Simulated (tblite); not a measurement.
Run report: C8H9FOSi, geometry relaxation

- system: C8H9FOSi, SMILES C=Cc1cccc(F)c1O[SiH3]
- method: GFN2-xTB geometry optimisation, gas phase (tblite 0.8.0)

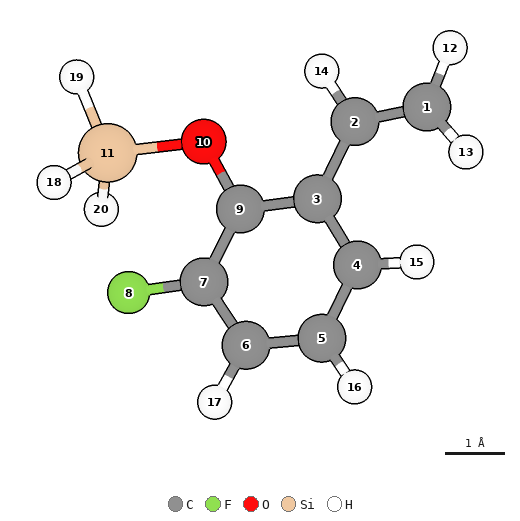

*The starting structure (ball-and-stick view, seen at a tilt; atoms are numbered from 1 in the order of the input).*

Bond lengths as drawn: C–C 1.31 to 1.46 Å, C–F 1.36 Å, C–H 1.07 to 1.10 Å, C–O 1.38 Å, H–Si 1.48 to 1.49 Å and O–Si 1.74 Å.

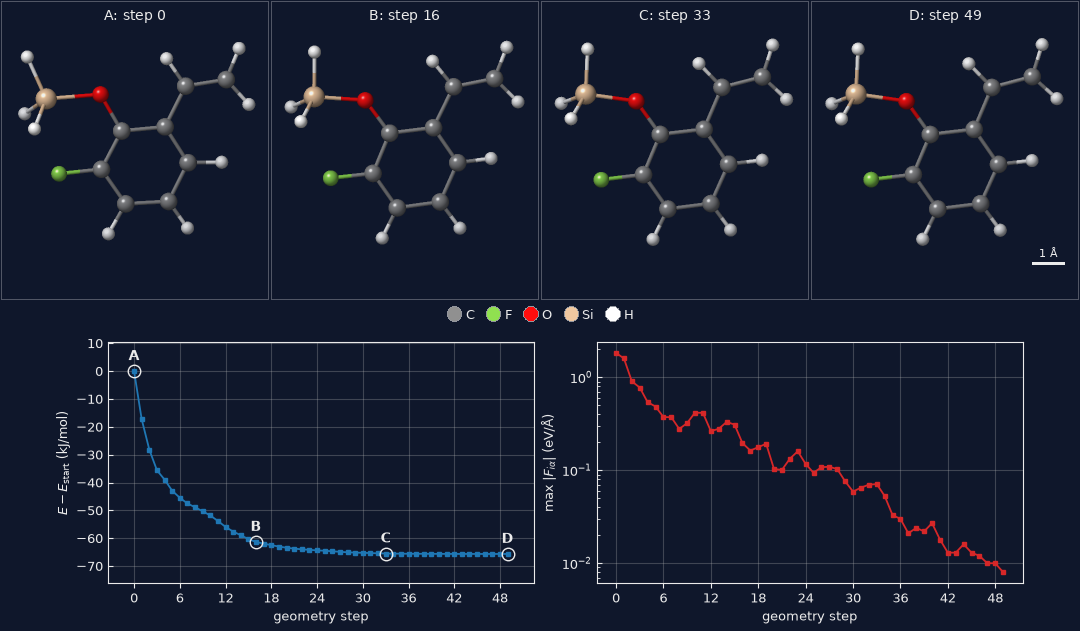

*Frames of the relaxation (ball-and-stick view, seen at a tilt) above the curves, on which the letters mark them (steps are counted from 0).*

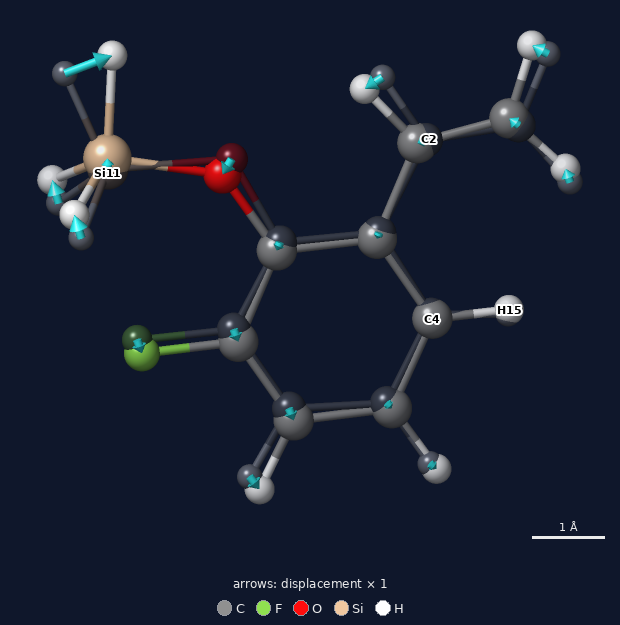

*Start (faint) and end (solid) with the displacements as teal arrows, at true length (ball-and-stick view, seen at a tilt). The two geometries are laid on each other by the best rigid fit.*

The largest move after the best rigid fit is that of H19, 0.71 Å. Largest moves by element: H 0.71 Å, O 0.25 Å, F 0.20 Å, C 0.18 Å, Si 0.15 Å. Among the contacts that change: O10–Si11 1.739 → 1.637 Å, C9–O10 1.382 → 1.338 Å, Si11–H19 1.488 → 1.457 Å, C6–H17 1.103 → 1.078 Å. Among the angles that change: C9–O10–Si11 116.2° → 134.5°, O10–Si11–H19 110.6° → 97.0°, H19–Si11–H20 105.5° → 113.1°. After 49 geometry steps the energy has fallen by 65.6 kJ/mol. The largest force component goes from 1.8 to 0.008 eV/Å. (Atoms are counted from 1 in the order of the input.)

These pictures come from the run below.

Input:
```
{"job": {"kind": "relax", "xc": "GFN2-xTB", "basis": "xTB"}, "charge": 0, "multiplicity": 1}
C     -2.566300    -1.964300    -0.630500
C     -1.319500    -1.641500    -0.383500
C     -0.844600    -0.279600    -0.173100
C     -1.708600     0.813100    -0.251400
C     -1.260800     2.106600    -0.046100
C      0.075800     2.303900     0.204600
C      0.976100     1.259300     0.280000
F      2.285600     1.519700     0.547300
C      0.500700    -0.026300     0.091700
O      1.311900    -1.143100     0.152200
Si     2.995400    -0.852800     0.477000
H     -2.840900    -3.003900    -0.761700
H     -3.375200    -1.232000    -0.704500
H     -0.612700    -2.473100    -0.317400
H     -2.762000     0.702500    -0.441800
H     -1.962700     2.908100    -0.103000
H      0.493400     3.311700     0.368500
H      3.211400    -0.185200     1.777700
H      3.761000    -2.128200     0.450600
H      3.637000     0.015700    -0.539500
```

The first line tells a small driver script what to run in tblite; the rest is the geometry in Å.

Command:
```bash
OMP_NUM_THREADS=2 python <driver script> task.json out
```

Log:
```
step      E/eV     max force
  0    -877.53602    2.349
  1    -877.71497    1.743
  2    -877.82807    0.923
  3    -877.90489    0.923
  4    -877.93951    0.609
  5    -877.98098    0.509
  6    -878.00711    0.497
  7    -878.02844    0.451
  8    -878.04243    0.290
  9    -878.05742    0.387
 10    -878.07293    0.468
 11    -878.09363    0.445
 12    -878.11551    0.286
 13    -878.13307    0.308
 14    -878.14647    0.427
 15    -878.16107    0.430
 16    -878.17157    0.216
 17    -878.17779    0.190
 18    -878.18343    0.189
 19    -878.18872    0.209
 20    -878.19310    0.127
 21    -878.19643    0.110
 22    -878.19896    0.155
 23    -878.20107    0.174
 24    -878.20280    0.120
 25    -878.20436    0.096
 26    -878.20619    0.112
 27    -878.20829    0.152
 28    -878.21006    0.124
 29    -878.21118    0.079
 30    -878.21198    0.064
 31    -878.21287    0.087
 32    -878.21385    0.098
 33    -878.21459    0.072
 34    -878.21502    0.053
 35    -878.21529    0.039
 36    -878.21549    0.035
 37    -878.21563    0.024
 38    -878.21574    0.028
 39    -878.21585    0.027
 40    -878.21597    0.030
 41    -878.21606    0.019
 42    -878.21612    0.014
 43    -878.21616    0.015
 44    -878.21619    0.020
 45    -878.21623    0.017
 46    -878.21625    0.013
 47    -878.21627    0.011
 48    -878.21628    0.010
 49    -878.21630    0.008
```

Trajectory as extended XYZ (Å, eV, eV/Å), 11 of the 50 frames kept, from step=0 to step=49:
```
20
Properties=species:S:1:pos:R:3:forces:R:3 step=0 energy=-877.53602
C    -2.5663   -1.9643   -0.6305   -1.4260  -0.2100  -0.2320
C    -1.3195   -1.6415   -0.3835    0.8850  -0.1750   0.2350
C    -0.8446   -0.2796   -0.1731   -0.5640   0.3380  -0.2000
C    -1.7086    0.8131   -0.2514   -0.0630   0.2840   0.1570
C    -1.2608    2.1066   -0.0461    0.0980  -0.7630  -0.1360
C     0.0758    2.3039    0.2046    0.9910   1.4280   0.3400
C     0.9761    1.2593    0.2800   -0.7850   0.0950  -0.1020
F     2.2856    1.5197    0.5473   -0.8010   0.4920  -0.1150
C     0.5007   -0.0263    0.0917    1.2490  -1.8310   0.0820
O     1.3119   -1.1431    0.1522    1.6720   1.5950   0.4210
Si    2.9954   -0.8528    0.4770    0.0830  -0.5300  -0.1730
H    -2.8409   -3.0039   -0.7617   -0.0800   0.2440  -0.0150
H    -3.3752   -1.2320   -0.7045    0.3570  -0.4570  -0.0010
H    -0.6127   -2.4731   -0.3174    0.1010   0.6000   0.0310
H    -2.7620    0.7025   -0.4418   -0.0140  -0.2710  -0.0580
H    -1.9627    2.9081   -0.1030   -0.0650   0.4100   0.0230
H     0.4934    3.3117    0.3685   -0.3760  -0.5100  -0.1150
H     3.2114   -0.1852    1.7777   -0.1900  -0.4980  -0.1000
H     3.7610   -2.1282    0.4506   -0.8170   0.2210  -0.0320
H     3.6370    0.0157   -0.5395   -0.2550  -0.4620  -0.0100
20
Properties=species:S:1:pos:R:3:forces:R:3 step=5 energy=-877.98098
C    -2.5849   -1.9804   -0.6308   -0.1220  -0.0380  -0.0240
C    -1.3272   -1.6431   -0.3780    0.1200  -0.0350  -0.0030
C    -0.8314   -0.2893   -0.1786   -0.0580   0.1210   0.0490
C    -1.6952    0.8125   -0.2384    0.0100   0.0350  -0.0330
C    -1.2599    2.1087   -0.0516   -0.1520  -0.1580  -0.0120
C     0.0714    2.3391    0.2100    0.0270   0.2940   0.0250
C     0.9191    1.2607    0.2739   -0.0790   0.2400   0.0010
F     2.2072    1.5668    0.5364    0.3100   0.0720   0.0740
C     0.5367   -0.0640    0.0934    0.0880   0.0740   0.0190
O     1.4458   -1.0548    0.1804   -0.0770   0.0250  -0.0380
Si    3.0639   -0.8494    0.4826   -0.1820  -0.1860  -0.0900
H    -2.8674   -3.0099   -0.7687   -0.0110   0.0170   0.0040
H    -3.3777   -1.2537   -0.7097    0.0180  -0.1150  -0.0090
H    -0.5802   -2.4199   -0.3108    0.1170  -0.0010   0.0220
H    -2.7472    0.6701   -0.4445    0.1560  -0.1390   0.0250
H    -1.9469    2.9307   -0.0996   -0.1780   0.1350  -0.0360
H     0.4845    3.3294    0.3681   -0.1420  -0.1690  -0.0380
H     3.1965   -0.2482    1.7820    0.1500   0.0340   0.4850
H     3.6653   -2.1623    0.4423   -0.2750  -0.3420  -0.0430
H     3.6225   -0.0322   -0.5617    0.2820   0.1350  -0.3790
20
Properties=species:S:1:pos:R:3:forces:R:3 step=10 energy=-878.07293
C    -2.5738   -1.9918   -0.6293    0.1970   0.0500   0.0320
C    -1.3134   -1.6424   -0.3764    0.0680   0.1050   0.0350
C    -0.8181   -0.2781   -0.1693   -0.0070   0.0650  -0.0330
C    -1.6898    0.8160   -0.2393   -0.0040  -0.0700   0.0290
C    -1.2844    2.1218   -0.0519   -0.0270  -0.0390  -0.0330
C     0.0503    2.3665    0.2097   -0.0200  -0.0150   0.0040
C     0.9201    1.3035    0.2784    0.0410   0.0190   0.0220
F     2.2220    1.6023    0.5446   -0.1270  -0.0120  -0.0260
C     0.5502   -0.0300    0.0986   -0.0480   0.0870  -0.0040
O     1.4646   -1.0109    0.1784   -0.1840   0.0090  -0.0330
Si    3.0813   -0.8581    0.4785    0.2090   0.1650   0.0870
H    -2.8730   -3.0154   -0.7696    0.1540  -0.0730   0.0190
H    -3.3796   -1.2836   -0.7135    0.0270   0.0540   0.0150
H    -0.5445   -2.4019   -0.3040   -0.0500   0.0000  -0.0080
H    -2.7275    0.6161   -0.4446   -0.0470   0.0490  -0.0070
H    -1.9833    2.9464   -0.1096    0.0410  -0.1640  -0.0070
H     0.4514    3.3508    0.3647   -0.0500   0.1840   0.0110
H     3.2335   -0.2973    1.8453    0.0890  -0.1920  -0.4170
H     3.5340   -2.2460    0.4257   -0.2220   0.0490  -0.0370
H     3.6750   -0.0571   -0.6196   -0.0390  -0.2710   0.3520
20
Properties=species:S:1:pos:R:3:forces:R:3 step=15 energy=-878.16107
C    -2.5164   -1.9923   -0.6209   -0.0550  -0.0370   0.0030
C    -1.2661   -1.6168   -0.3649   -0.0120  -0.0860  -0.0240
C    -0.8013   -0.2466   -0.1658    0.0120  -0.0900   0.0120
C    -1.7002    0.8133   -0.2361   -0.0040   0.0700  -0.0280
C    -1.3072    2.1213   -0.0585    0.0570   0.0500   0.0320
C     0.0207    2.4160    0.2122   -0.0380  -0.0070  -0.0150
C     0.9182    1.3735    0.2888   -0.0770  -0.0680  -0.0300
F     2.2242    1.6449    0.5521   -0.0960   0.0690  -0.0090
C     0.5541    0.0395    0.1029   -0.0600  -0.0420  -0.0200
O     1.4567   -0.9436    0.1718    0.0490   0.0320   0.0360
Si    3.0759   -0.8933    0.4720   -0.2830  -0.3100  -0.0920
H    -2.7888   -3.0267   -0.7555    0.1630   0.0030   0.0250
H    -3.3467   -1.3108   -0.7088    0.0740   0.0380   0.0120
H    -0.5089   -2.3836   -0.2961    0.1490   0.0460   0.0320
H    -2.7294    0.5772   -0.4465   -0.0410   0.1740   0.0160
H    -2.0331    2.9111   -0.1282   -0.0510   0.1340   0.0060
H     0.3714    3.4263    0.3600   -0.0520  -0.0410  -0.0080
H     3.3361   -0.4052    1.8099    0.0720   0.1380   0.1750
H     3.2769   -2.3266    0.3884    0.0670  -0.1790  -0.0340
H     3.7589   -0.1669   -0.5797    0.1270   0.1040  -0.0870
20
Properties=species:S:1:pos:R:3:forces:R:3 step=20 energy=-878.19310
C    -2.4917   -2.0013   -0.6152    0.0830  -0.0540  -0.0010
C    -1.2446   -1.6189   -0.3627    0.0430   0.0870   0.0250
C    -0.8108   -0.2400   -0.1669   -0.0010   0.1030  -0.0060
C    -1.7080    0.8256   -0.2404   -0.0620   0.0000   0.0050
C    -1.3210    2.1358   -0.0586   -0.0900  -0.0120  -0.0330
C     0.0034    2.4301    0.2102   -0.0720   0.0390  -0.0120
C     0.9001    1.3871    0.2852   -0.0050   0.0800   0.0080
F     2.1986    1.6745    0.5513    0.0450  -0.0310   0.0000
C     0.5412    0.0531    0.1010    0.0480   0.0370   0.0170
O     1.4464   -0.9273    0.1749   -0.0290  -0.0780   0.0020
Si    3.0589   -0.9505    0.4654    0.0970   0.0150   0.0300
H    -2.7243   -3.0420   -0.7463   -0.0690  -0.0570  -0.0140
H    -3.3159   -1.3121   -0.7038    0.0500  -0.0990   0.0040
H    -0.4627   -2.3640   -0.2861   -0.0020   0.0760   0.0030
H    -2.7438    0.6148   -0.4439   -0.0420   0.0220  -0.0140
H    -2.0531    2.9250   -0.1309    0.0370   0.0290   0.0210
H     0.3363    3.4448    0.3580    0.0640  -0.0310   0.0110
H     3.3786   -0.4238    1.7960   -0.0580  -0.0700  -0.0880
H     3.2095   -2.3976    0.3658    0.0340   0.0390  -0.0020
H     3.7978   -0.2026   -0.5561   -0.0700  -0.0960   0.0440
20
Properties=species:S:1:pos:R:3:forces:R:3 step=24 energy=-878.20280
C    -2.4667   -2.0164   -0.6131   -0.0100  -0.0030   0.0000
C    -1.2289   -1.6071   -0.3582   -0.0140  -0.0220  -0.0130
C    -0.8135   -0.2214   -0.1672   -0.0180  -0.0280   0.0050
C    -1.7228    0.8355   -0.2419    0.0220   0.0040  -0.0010
C    -1.3369    2.1464   -0.0620    0.0490   0.0230   0.0170
C    -0.0110    2.4391    0.2078    0.0560  -0.0120   0.0070
C     0.8950    1.4016    0.2848    0.0040  -0.0210   0.0030
F     2.1953    1.6864    0.5513   -0.0170   0.0220  -0.0060
C     0.5421    0.0656    0.1032   -0.0520   0.0180  -0.0120
O     1.4418   -0.9245    0.1781   -0.0370   0.0690   0.0060
Si    3.0580   -0.9760    0.4645   -0.1170  -0.0050  -0.0260
H    -2.7083   -3.0571   -0.7444    0.0710  -0.0050   0.0130
H    -3.2947   -1.3348   -0.7017   -0.0310  -0.0270  -0.0090
H    -0.4376   -2.3399   -0.2801    0.0570   0.0490   0.0150
H    -2.7606    0.6281   -0.4465    0.0260  -0.0350  -0.0030
H    -2.0625    2.9416   -0.1293    0.0100   0.0060   0.0070
H     0.3310    3.4499    0.3590    0.0110   0.0140   0.0000
H     3.3865   -0.4468    1.7835   -0.0340  -0.0410   0.0560
H     3.1840   -2.4238    0.3557    0.0360   0.0240   0.0090
H     3.8047   -0.2356   -0.5467   -0.0110  -0.0310  -0.0680
20
Properties=species:S:1:pos:R:3:forces:R:3 step=29 energy=-878.21118
C    -2.4432   -2.0338   -0.6107    0.0040   0.0000   0.0030
C    -1.2146   -1.5982   -0.3561    0.0000   0.0230   0.0070
C    -0.8234   -0.2063   -0.1669    0.0220   0.0200  -0.0030
C    -1.7310    0.8494   -0.2430    0.0020   0.0080   0.0000
C    -1.3410    2.1603   -0.0609   -0.0120   0.0010   0.0050
C    -0.0149    2.4533    0.2077   -0.0150   0.0300   0.0080
C     0.8903    1.4174    0.2856   -0.0030   0.0170  -0.0070
F     2.1895    1.7043    0.5494    0.0180  -0.0290   0.0000
C     0.5292    0.0861    0.1034    0.0420  -0.0190   0.0180
O     1.4232   -0.9058    0.1815    0.0170  -0.0690  -0.0120
Si    3.0338   -0.9954    0.4591    0.0480   0.0070   0.0090
H    -2.6646   -3.0791   -0.7380    0.0760  -0.0200   0.0090
H    -3.2860   -1.3702   -0.7032   -0.0060  -0.0140  -0.0030
H    -0.3943   -2.2982   -0.2694   -0.0480  -0.0350  -0.0130
H    -2.7652    0.6283   -0.4500   -0.0100   0.0400   0.0000
H    -2.0644    2.9578   -0.1248   -0.0030   0.0010  -0.0020
H     0.3301    3.4625    0.3601   -0.0110   0.0370  -0.0040
H     3.3774   -0.4926    1.7862   -0.0450  -0.0050   0.0100
H     3.1624   -2.4425    0.3484   -0.0290  -0.0030   0.0020
H     3.8015   -0.2867   -0.5611   -0.0460   0.0100  -0.0270
20
Properties=species:S:1:pos:R:3:forces:R:3 step=34 energy=-878.21502
C    -2.4319   -2.0408   -0.6089    0.0110  -0.0040  -0.0020
C    -1.2095   -1.5894   -0.3543    0.0030   0.0000  -0.0020
C    -0.8226   -0.1970   -0.1667   -0.0130  -0.0010   0.0050
C    -1.7317    0.8580   -0.2431    0.0070   0.0070   0.0090
C    -1.3417    2.1689   -0.0582    0.0140   0.0020  -0.0040
C    -0.0149    2.4627    0.2100    0.0120  -0.0230  -0.0040
C     0.8904    1.4238    0.2852    0.0140  -0.0060   0.0130
F     2.1918    1.7041    0.5480    0.0100   0.0090  -0.0010
C     0.5308    0.0903    0.1060   -0.0180   0.0190  -0.0170
O     1.4176   -0.9101    0.1801   -0.0010   0.0530   0.0030
Si    3.0291   -1.0030    0.4577   -0.0070  -0.0040  -0.0010
H    -2.6211   -3.0930   -0.7320   -0.0050   0.0030   0.0000
H    -3.2857   -1.3920   -0.7051   -0.0060  -0.0320  -0.0020
H    -0.3901   -2.2901   -0.2686   -0.0050  -0.0060  -0.0010
H    -2.7674    0.6409   -0.4513    0.0220   0.0110   0.0030
H    -2.0662    2.9659   -0.1230    0.0120  -0.0050   0.0040
H     0.3265    3.4755    0.3590   -0.0020  -0.0360  -0.0020
H     3.3575   -0.5110    1.7929   -0.0100   0.0160  -0.0200
H     3.1499   -2.4503    0.3470   -0.0150  -0.0220   0.0010
H     3.7842   -0.3025   -0.5778   -0.0230   0.0200   0.0160
20
Properties=species:S:1:pos:R:3:forces:R:3 step=39 energy=-878.21585
C    -2.4285   -2.0441   -0.6090   -0.0040  -0.0090   0.0000
C    -1.2080   -1.5879   -0.3541   -0.0060  -0.0060  -0.0010
C    -0.8237   -0.1949   -0.1661    0.0120  -0.0090  -0.0010
C    -1.7313    0.8608   -0.2419    0.0010  -0.0100  -0.0040
C    -1.3392    2.1705   -0.0580    0.0050   0.0000   0.0040
C    -0.0126    2.4623    0.2100    0.0080   0.0080   0.0030
C     0.8931    1.4250    0.2865   -0.0010  -0.0030  -0.0060
F     2.1949    1.7050    0.5478   -0.0050   0.0010   0.0000
C     0.5297    0.0937    0.1048    0.0090  -0.0080   0.0060
O     1.4157   -0.9058    0.1796   -0.0030  -0.0190  -0.0050
Si    3.0258   -1.0061    0.4569   -0.0220  -0.0100  -0.0060
H    -2.6118   -3.0974   -0.7309   -0.0040  -0.0080  -0.0030
H    -3.2877   -1.4029   -0.7061    0.0000  -0.0070  -0.0010
H    -0.3893   -2.2897   -0.2685    0.0060   0.0150   0.0010
H    -2.7663    0.6465   -0.4511   -0.0150  -0.0060   0.0000
H    -2.0630    2.9674   -0.1218    0.0040   0.0140   0.0000
H     0.3277    3.4737    0.3591    0.0170   0.0210   0.0050
H     3.3506   -0.5104    1.7901    0.0070   0.0140   0.0110
H     3.1442   -2.4547    0.3472   -0.0160   0.0050   0.0010
H     3.7747   -0.3004   -0.5775    0.0060   0.0180  -0.0040
20
Properties=species:S:1:pos:R:3:forces:R:3 step=44 energy=-878.21619
C    -2.4284   -2.0479   -0.6093    0.0000  -0.0010   0.0000
C    -1.2090   -1.5885   -0.3543    0.0010   0.0030   0.0000
C    -0.8243   -0.1953   -0.1663   -0.0080   0.0080  -0.0020
C    -1.7307    0.8615   -0.2419   -0.0010   0.0100   0.0020
C    -1.3364    2.1713   -0.0573   -0.0030   0.0040  -0.0010
C    -0.0094    2.4629    0.2105   -0.0040  -0.0020  -0.0010
C     0.8944    1.4237    0.2858   -0.0020  -0.0020   0.0010
F     2.1960    1.7044    0.5476    0.0020  -0.0120  -0.0010
C     0.5294    0.0925    0.1046   -0.0040  -0.0020  -0.0030
O     1.4129   -0.9092    0.1781   -0.0020  -0.0020   0.0010
Si    3.0225   -1.0060    0.4564    0.0120   0.0160   0.0040
H    -2.6102   -3.1015   -0.7314    0.0050  -0.0050   0.0000
H    -3.2895   -1.4094   -0.7068    0.0000   0.0030   0.0000
H    -0.3880   -2.2872   -0.2683    0.0030  -0.0020   0.0000
H    -2.7668    0.6479   -0.4504    0.0080   0.0010   0.0030
H    -2.0584    2.9704   -0.1208    0.0030  -0.0020   0.0000
H     0.3334    3.4744    0.3604   -0.0010  -0.0130  -0.0010
H     3.3474   -0.5050    1.7889    0.0010  -0.0020  -0.0060
H     3.1407   -2.4545    0.3480   -0.0080   0.0050  -0.0010
H     3.7693   -0.2937   -0.5766    0.0000  -0.0040   0.0050
20
Properties=species:S:1:pos:R:3:forces:R:3 step=49 energy=-878.21630
C    -2.4287   -2.0491   -0.6095    0.0020   0.0010   0.0000
C    -1.2098   -1.5884   -0.3546   -0.0010  -0.0010  -0.0010
C    -0.8255   -0.1950   -0.1667    0.0000  -0.0050   0.0010
C    -1.7307    0.8628   -0.2415   -0.0020  -0.0050  -0.0010
C    -1.3355    2.1721   -0.0571    0.0010  -0.0030   0.0000
C    -0.0081    2.4615    0.2106    0.0030  -0.0010  -0.0010
C     0.8946    1.4215    0.2856    0.0000  -0.0020  -0.0010
F     2.1968    1.6998    0.5472    0.0000  -0.0020   0.0000
C     0.5285    0.0909    0.1039   -0.0020   0.0000   0.0000
O     1.4117   -0.9111    0.1778    0.0020   0.0060   0.0010
Si    3.0219   -1.0029    0.4567   -0.0030  -0.0030  -0.0010
H    -2.6088   -3.1033   -0.7317    0.0010   0.0050   0.0010
H    -3.2901   -1.4107   -0.7069    0.0010  -0.0040   0.0000
H    -0.3882   -2.2868   -0.2686   -0.0010   0.0030  -0.0010
H    -2.7664    0.6492   -0.4495   -0.0080   0.0020   0.0000
H    -2.0565    2.9718   -0.1204    0.0000   0.0020   0.0000
H     0.3362    3.4719    0.3607    0.0030   0.0040   0.0010
H     3.3466   -0.5018    1.7884    0.0020   0.0020   0.0060
H     3.1389   -2.4513    0.3485    0.0000   0.0000   0.0000
H     3.7679   -0.2905   -0.5759    0.0050   0.0010  -0.0040
```

Summary:

- outcome: converged
- total energy: −878.2163 eV
- hardware: 2 CPU threads, shared host
- wall time: 0.59 s (CPU time 1.2 s)
- peak memory: 0.18 GiB

Hardware used: 2 threads of Intel Xeon Platinum 8488C. The machine was shared with other jobs.
